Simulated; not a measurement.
# How well the gap of Al5GaP6 (zincblende [001] superlattice) can be computed, part 2 of 2

The study climbs from cheap functionals to G0W0 on Al5GaP6 (zincblende [001] superlattice) and then asks what each convergence step is worth.

Density functionals, hybrids, G0W0, plane waves, PAW. Known limits of the many-body steps: not at the basis limit; no spin-orbit coupling; coarse k mesh.

So far. Step 3 (PBEsol bands): The gap is direct, at Γ. Step 4 (PBEsol+SOC): The gap stands −0.02 eV against PBEsol.

## (5) HSE06

HSE06 mixes in a quarter of exact exchange at short range. Exchange couples all pairs of k points, which makes a full band path dear, so levels are read on the mesh and at chosen points.

This step: DFT, HSE06, plane waves, PAW; PAW set soft_1.

Contents of input.yaml:

```yaml
crystal:
  lattice:
    - [3.8672889791, 0.0, 0.0]
    - [0.0, 3.8672899661, 0.0]
    - [0.0, 0.0, 16.3767280528]
  atoms:
    - { symbol: Ga, position: [0.0, 0.0, 0.0416550685] }
    - { symbol: P, position: [0.5, 0.0, 0.1246130322] }
    - { symbol: Al, position: [0.5, 0.5, 0.2077686445] }
    - { symbol: P, position: [0.0, 0.5, 0.2911913657] }
    - { symbol: Al, position: [0.0, 0.0, 0.3746771601] }
    - { symbol: P, position: [0.5, 0.0, 0.4581695879] }
    - { symbol: Al, position: [0.5, 0.5, 0.5416552581] }
    - { symbol: P, position: [0.0, 0.5, 0.625140945] }
    - { symbol: Al, position: [0.0, 0.0, 0.7086332974] }
    - { symbol: P, position: [0.5, 0.0, 0.7921190577] }
    - { symbol: Al, position: [0.5, 0.5, 0.875541765] }
    - { symbol: P, position: [0.0, 0.5, 0.9586972305] }
kpoints:
  mp_grid: { grid: [4, 4, 2] }
  band_path:
    path:
      - [0.0, 0.0, 0.0]
      - [0.0, 0.5, 0.0]
      - [0.5, 0.5, 0.0]
      - [0.0, 0.0, 0.5]
      - [0.0, 0.5, 0.5]
      - [0.5, 0.5, 0.5]
    npoints: 1
hamiltonian:
  xc: hse06
  pseudopotentials: { kind: paw, paw: { folder: soft_1 } }
scf:
  occupations: { method: fixed }
  n_extra_bands: 8
output:
  eigenvalues: true
  write_density: true
  write_potential: true
  elf: true
  volumetric_format: npy
```

Command:

```bash
$ dft run input.yaml --threads 3 --pin off --max-ram 92160MiB --backend cuda --events-out ev --progress --plain --runs-dir out --devices 1 --max-vram 13GiB
```

Numbers of over 12 decimals in the logs are rounded to 6 here.

Output:

```text
[...]
GPUs: using 1 of 1 available (devices: 1).
[...]
davidson cushion auto → on  (no smearing: the cushion is to keep the highest requested band from converging to the state above it; pin scf.eigensolver.cushion to override)
[...]
GPU FFT provider: cuFFT
GPU libraries: cuBLAS 13.8.2, cuFFT 12.4.0, cuSOLVER 12.3.4
Crystal: 12 atoms, lattice volume = 244.929 Å³
Basis set: ecut = 420 eV, 4831 PW (Γ)
[...]
E sigma→0 (E₀):  -11017.685707 eV
Fermi energy:    4.882312 eV
[...]
--- Band table (eV; the first three rows and the last of 12) ---
  k-point 0: bands = [... 25 lower, 4.0692, 4.8728, 4.8728, 4.8823, 7.1396, 7.6366, 7.8524, 7.9839, ... 4 higher]
  k-point 1: bands = [... 25 lower, 4.5182, 4.5182, 4.6878, 4.6878, 7.2204, 7.4003, 8.0430, 8.2203, ... 4 higher]
  k-point 2: bands = [... 25 lower, 4.1649, 4.2729, 4.3144, 4.6904, 8.0016, 8.5074, 8.6662, 8.8367, ... 4 higher]
  k-point 11: bands = [... 25 lower, 2.2397, 2.2397, 2.2761, 2.2761, 7.5873, 7.5873, 7.7792, 7.7792, ... 4 higher]
[key lines of the parts left out:]
Free energy (F): -11017.685707 eV
```

Wall time 35 s (1 × NVIDIA H100 80GB HBM3 (shared by 6 runs) with 3 threads of AMD EPYC 7R13 (Zen 3), shared host); peak memory 1.7 GiB; 43 s of CPU time.

This step gave:

```
gap                  : 2.252 eV
valence top at       : Γ
conduction bottom at : M
least direct gap     : 2.257 eV
```

The gap stands +0.81 eV against PBEsol, and the conduction bottom moves to (0.500, 0.500, 0.000).

## (6) G0W0, 4×4×2 mesh, 258 empty bands, screening to 60 eV, PAW set soft_1 files

G0W0 replaces the xc potential by the self-energy, built once from these orbitals. Only a window of levels is corrected, while the sums run over the empty bands that the input names. This step takes PAW set soft_1 files.

This step: G0W0 on PBEsol, plane waves, PAW; PAW set soft_1.

Edit input.yaml of step 5 so:

```diff
@@ -20,22 +20,12 @@
   mp_grid: { grid: [4, 4, 2] }
-  band_path:
-    path:
-      - [0.0, 0.0, 0.0]
-      - [0.0, 0.5, 0.0]
-      - [0.5, 0.5, 0.0]
-      - [0.0, 0.0, 0.5]
-      - [0.0, 0.5, 0.5]
-      - [0.5, 0.5, 0.5]
-    npoints: 1
 hamiltonian:
-  xc: hse06
-  pseudopotentials: { kind: paw, paw: { folder: soft_1 } }
+  xc: pbesol
+  pseudopotentials: { kind: paw, paw: { folder: soft_1 }, xc_functional: pbe }
 scf:
   occupations: { method: fixed }
-  n_extra_bands: 8
-output:
-  eigenvalues: true
-  write_density: true
-  write_potential: true
-  elf: true
-  volumetric_format: npy
+gw:
+  n_empty_bands: 258
+  ecut_chi: 60
+  qp_bands: [v4, c4]
+  qp_kpoints: band_edges
+  screening: { model: contour_deformation }
```

Output:

```text
[...]
GPUs: using 1 of 1 available (devices: 1).
[...]
GPU FFT provider: cuFFT
GPU libraries: cuBLAS 13.8.2, cuFFT 12.4.0, cuSOLVER 12.3.4
Crystal: 12 atoms, lattice volume = 244.929 Å³
Basis set: ecut = 420 eV, 4831 PW (Γ)
Bands: 41, of which v1, the nominal top of the filled ones, is band 29 counted from 1 (28 counted from 0)
Symmetry: 8 space group operations
[...]
k-points: 12 of 32
[...]
0    33      7.5076    -6.3397    -3.7360   -10.5614  0.7850     7.9959     7.9933  root
[...]
11    30      7.1666    -5.7234    -3.5542    -9.6358  0.7876     7.5261     7.5248  root
    11    31      7.1666    -5.7234    -3.5542    -9.6358  0.7876     7.5261     7.5248  root
    11    32      7.3596    -6.0815    -3.5769   -10.0071  0.7881     7.7095     7.7083  root
    11    33      7.3596    -6.0815    -3.5769   -10.0071  0.7881     7.7095     7.7083  root
[key lines of the parts left out:]
SCF converged after 9 iterations
Free energy (F): -10812.515150 eV
Fermi energy:    5.294441 eV
```

Run time: 21 s. Hardware: 1 × NVIDIA H100 80GB HBM3 (shared by 6 runs) with 3 threads; peak memory 1.5 GiB; 25 s of CPU time.

This step gave:

```yaml
bands_summed: 287
rpa_eps_infinity_on_this_mesh_eigenvalues: 8.320, 10.15, 10.15
plane_waves_in_the_screening_matrix: 281
g0w0_gap_on_the_mesh: 1.989 eV
k_of_the_valence_top: 0, 0, 0
k_of_the_conduction_bottom: -0.5, -0.5, 0
starting_gap_on_the_mesh: 1.427 eV
least_direct_g0w0_gap_on_the_computed_points: 1.999 eV
```

The gap on the mesh goes from 1.43 eV to 1.99 eV, a correction of +0.56 eV. Between the two edge states, bare exchange in place of the xc potential would open the gap by 5.60 eV, and correlation takes back 5.05 eV.

## (7) G0W0, 4×4×2 mesh, 1021 empty bands, screening to 150 eV, PAW set soft_1 files

Bands and screening cutoff are moved together, since each hides the error of the other.

Edit input.yaml of step 6 so:

```diff
@@ -26,4 +26,4 @@
 gw:
-  n_empty_bands: 258
-  ecut_chi: 60
+  n_empty_bands: 1021
+  ecut_chi: 150.0
   qp_bands: [v4, c4]
```

Output:

```text
[...]
GPUs: using 1 of 1 available (devices: 1).
[...]
GPU FFT provider: cuFFT
GPU libraries: cuBLAS 13.8.2, cuFFT 12.4.0, cuSOLVER 12.3.4
Crystal: 12 atoms, lattice volume = 244.929 Å³
Basis set: ecut = 420 eV, 4831 PW (Γ)
Bands: 41, of which v1, the nominal top of the filled ones, is band 29 counted from 1 (28 counted from 0)
Symmetry: 8 space group operations
[...]
k-points: 12 of 32
[...]
GPU buffer pool allocated for 87480 grid points (all kernels)
[...]
SCF iter   1: F=—  HF=-10814.279799 eV  |F-HF|=—  |Δ(HF+E_count)|=         —  Δρ=4.50e-2  dr2=5.62e0  ethr=3.10e-3  ⟨swp⟩=5.9  Hψ=2079  notcnv=0  defer=102
[...]
SCF iter   9: F=-10812.515150 eV  HF=-10812.515150 eV  |F-HF|=6.13e-10  |Δ(HF+E_count)|=   2.02e-7  Δρ=1.98e-6  dr2=1.33e-8  ethr=1.72e-10  ⟨swp⟩=16.2  Hψ=2865  notcnv=0
SCF 1 converged in 9 iterations: F = -10812.515150 eV  dr2 = 1.33e-8
[...]
G₀W₀ screening: q 1/12
[... further progress lines ...]
SCF converged after 9 iterations
Free energy (F): -10812.515150 eV
[...]
Internal energy: -10812.515150 eV  (E = F + TS)
E sigma→0 (E₀):  -10812.515150 eV
Fermi energy:    5.294441 eV
[...]
--- Band table (eV; the first three rows and the last of 12) ---
  k-point 0: bands = [... 25 lower, 4.5373, 5.2835, 5.2944, 5.2944, 6.7213, 7.1691, 7.4023, 7.5076, ... 8 higher]
  k-point 1: bands = [... 25 lower, 4.9573, 4.9573, 5.1158, 5.1158, 6.7899, 6.9752, 7.5400, 7.7377, ... 8 higher]
  k-point 2: bands = [... 25 lower, 4.6339, 4.7158, 4.7545, 5.1272, 7.5283, 7.9709, 8.1572, 8.3049, ... 8 higher]
  k-point 11: bands = [... 25 lower, 2.8282, 2.8285, 2.8700, 2.8700, 7.1666, 7.1666, 7.3596, 7.3596, ... 8 higher]
[...]
bands read: the sum over 1050 bands ends inside a degenerate multiplet in 1 slot, whose members it reads at an even weight; the widest, k=0: bands 1050 to 1051 (counted from 1) at 1/2 each
[...]
0    26      4.5373   -15.7860     1.5903   -13.5115  0.7550     3.8471     3.8530  root
     0    27      5.2835   -15.7955     1.1365   -14.0115  0.7627     4.6320     4.6361  root
     0    28      5.2944   -16.1146     1.3196   -14.1233  0.7606     4.6179     4.6227  root
     0    29      5.2944   -16.1146     1.3196   -14.1233  0.7606     4.6179     4.6227  root
     0    30      6.7213    -5.4581    -3.7981    -9.4180  0.7881     6.8832     6.8829  root
     0    31      7.1691    -6.2893    -3.9191   -10.4315  0.7841     7.3927     7.3922  root
     0    32      7.4023    -6.1864    -3.9236   -10.3091  0.7850     7.6018     7.6014  root
     0    33      7.5076    -6.3397    -3.9669   -10.5614  0.7832     7.7631     7.7624  root
     1    26      4.9573   -15.7218     1.4278   -13.6038  0.7580     4.2616     4.2671  root
     1    27      4.9573   -15.7218     1.4278   -13.6038  0.7580     4.2616     4.2671  root
     1    28      5.1158   -16.1038     1.3693   -14.0739  0.7598     4.4505     4.4552  root
     1    29      5.1158   -16.1038     1.3693   -14.0739  0.7598     4.4505     4.4552  root
     1    30      6.7899    -5.4696    -3.8234    -9.4737  0.7869     6.9710     6.9706  root
     1    31      6.9752    -5.8484    -3.8400    -9.8541  0.7876     7.1412     7.1408  root
     1    32      7.5400    -6.9785    -4.0144   -11.2464  0.7821     7.7941     7.7934  root
     1    33      7.7377    -5.9110    -4.0160   -10.1879  0.7828     7.9993     7.9986  root
     2    26      4.6339   -15.9476     1.5772   -13.6819  0.7555     3.9395     3.9453  root
     2    27      4.7158   -15.7120     1.3554   -13.6913  0.7586     4.0456     4.0506  root
     2    28      4.7545   -15.8003     1.3456   -13.7947  0.7590     4.0897     4.0945  root
     2    29      5.1272   -16.1734     1.4018   -14.0947  0.7590     4.4454     4.4504  root
     2    30      7.5283    -5.9885    -3.9899   -10.1934  0.7838     7.7439     7.7434  root
     2    31      7.9709    -7.4448    -4.0983   -11.8128  0.7787     8.2414     8.2406  root
     2    32      8.1572    -6.0358    -4.1428   -10.4202  0.7788     8.3996     8.3989  root
     2    33      8.3049    -6.7206    -4.1504   -11.1338  0.7775     8.5686     8.5677  root
[...]
11    26      2.8282   -15.2162     2.0825   -12.4468  0.7387     2.1320     2.1413  root
    11    27      2.8285   -15.4286     2.1788   -12.5223  0.7368     2.0905     2.1011  root
    11    28      2.8700   -15.1727     2.0949   -12.3688  0.7385     2.1515     2.1611  root
    11    29      2.8700   -15.1727     2.0949   -12.3688  0.7385     2.1515     2.1611  root
    11    30      7.1666    -5.7234    -3.7650    -9.6358  0.7859     7.3142     7.3139  root
    11    31      7.1666    -5.7234    -3.7650    -9.6358  0.7859     7.3142     7.3139  root
    11    32      7.3596    -6.0815    -3.7890   -10.0071  0.7864     7.4964     7.4961  root
    11    33      7.3596    -6.0815    -3.7890   -10.0071  0.7864     7.4964     7.4961  root
```

Run time: 54 s. Hardware: 1 × NVIDIA H100 80GB HBM3 (shared by 6 runs) with 3 threads; peak memory 4.2 GiB; 94 s of CPU time.

Numbers from this step:

* bands summed: 1050
* RPA ε∞ on this mesh (eigenvalues): 8.268, 10.09, 10.09
* plane waves in the screening matrix: 1021
* q-points in the mesh: 32
* G0W0 gap on the mesh: 2.233 eV
* k of the valence top: 0, 0, 0
* k of the conduction bottom: -0.5, -0.5, 0
* starting gap on the mesh: 1.427 eV
* Z at the valence top: 0.7627
* Z at the conduction bottom: 0.7906
* least direct G0W0 gap on the computed points: 2.247 eV

Against the run with 4×4×2 mesh, 258 empty bands, screening to 60 eV, PAW set soft_1 files, the gap moves by +0.24 eV.

Limits: finite bands, cutoff and mesh; no spin-orbit coupling; coarse k mesh. v1 is the top filled band, c1 the lowest empty one. The levels before and after the correction (eV, zero at the valence-band top of each column):

```csv
,conduction bottom,valence top
Kohn-Sham,1.43,0.00
G0W0,2.23,0.00
```

```csv
,level,occupation,energy (eV)
Kohn-Sham,Γ v3,2,-0.011
Kohn-Sham,Γ v2-v1,2,0.000
Kohn-Sham,Γ c1,0,1.427
Kohn-Sham,Γ c2,0,1.875
Kohn-Sham,Γ c3,0,2.108
Kohn-Sham,(-0.5 -0.5 0) v3-v2,2,-2.219
Kohn-Sham,(-0.5 -0.5 0) v1,2,-2.203
Kohn-Sham,(-0.5 -0.5 0) c1-c2,0,1.431
Kohn-Sham,(-0.5 -0.5 0) c3,0,2.066
G0W0,Γ v3,2,0.000
G0W0,Γ v2-v1,2,-0.013
G0W0,Γ c1,0,2.247
G0W0,Γ c2,0,2.756
G0W0,Γ c3,0,2.965
G0W0,(-0.5 -0.5 0) v3-v2,2,-2.277
G0W0,(-0.5 -0.5 0) v1,2,-2.276
G0W0,(-0.5 -0.5 0) c1-c2,0,2.233
G0W0,(-0.5 -0.5 0) c3,0,2.969
```

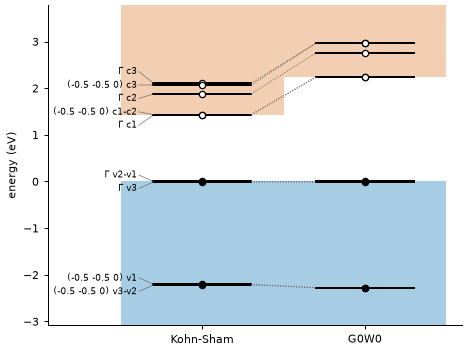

Levels before and after the correction. Shaded: valence and conduction bands. Filled marks are occupied levels, open marks empty ones.

How the two edges are built up, in eV (the quasiparticle level is the starting level plus Σx plus Σc less Vxc):

```csv
run,edge,start,Σx,Σc,Vxc,Z,QP
287 bands,valence top,5.28,-15.80,1.57,-14.01,0.77,5.07
287 bands,conduction bottom,6.72,-5.59,-3.48,-9.41,0.79,7.06
1050 bands,valence top,5.28,-15.80,1.14,-14.01,0.76,4.64
1050 bands,conduction bottom,6.72,-5.59,-3.67,-9.41,0.79,6.87
```

## (8) The ladder

Times are wall times on 1 × NVIDIA H100 80GB HBM3 (shared by 6 runs) with 3 threads of AMD EPYC 7R13 (Zen 3), shared host, good to a factor of about two. G0W0 rows are gaps on the mesh, lowered by the amount that the mesh misses the start's edges, a rough step that assumes the same correction there.

```csv
level,gap (eV),least direct gap (eV),time
PBEsol,1.44,1.44,12 s
PBEsol+SOC,1.42,1.42,12 s
HSE06,2.25,2.26,35 s
G0W0@PBEsol (258 empty bands),1.99,-,21 s
G0W0@PBEsol (1021 empty bands),2.23,-,54 s
```

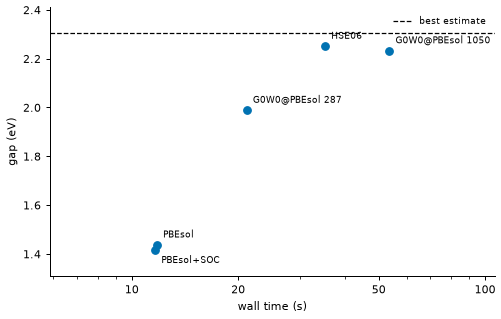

Result against wall time.

## (9) Adding up the best estimate

```csv
term,eV,running total (eV)
"G0W0 on the mesh, top rung",2.233,2.233
"to the limit, by a line in one over the bands through the two top rungs",+0.092,2.325
"spin-orbit change, from PBEsol",−0.022,2.303
```

## (10) What came out

| Property | Result |
| --- | --- |
| PBEsol gap | 1.44 eV, direct |
| HSE06 | 2.25 eV |
| G0W0, top rung on the mesh | 2.23 eV |
| best estimate, G0W0@PBEsol with spin-orbit change | 2.30 eV |
| GW settings of the top rung | 4×4×2 mesh, 1021 empty bands, screening to 150 eV, PAW set soft_1 files |
| known limits | one-shot GW, static lattice; one k mesh, untested; coarse k mesh |

What this shows: The best estimate for G0W0@PBEsol is 2.30 eV, direct by PBEsol+SOC, against 1.42 eV at the start (both with spin-orbit coupling). The limit rests on the two highest rungs, unchecked by another pair. Among the functionals HSE06 comes nearest: −0.07 eV from the estimate without its spin-orbit term (2.32 eV). All runs took 2.6 min, 49 % of it in G0W0. The 4×4×2 mesh is coarse for this cell (its supercell is 15 Å along the shortest edge). The RPA ε∞ on it, from the PBEsol start, is 8.27 and 10.09; such meshes misread the long-range screening, most where the gap is narrow.

[Paths, hosts, dates, memory and timing lines, banners, echoed tables and standing remarks are left out of the program output.]

[Logs are printed without paths, hosts, clocks, repeated set-up lines and the standing remarks that a program may print on its own settings, such as how far it seeks lower states.]

[Runs of the session that timed out or met a known fault of the program may be left out.]

[Cells called generated may have been cut or substituted from an entry of the Crystallography Open Database or the Materials Project.]

[Hosts, paths, dates, database ids (printed as entryN), source tags and the programs' standing remarks are cut or masked in the printed files.]
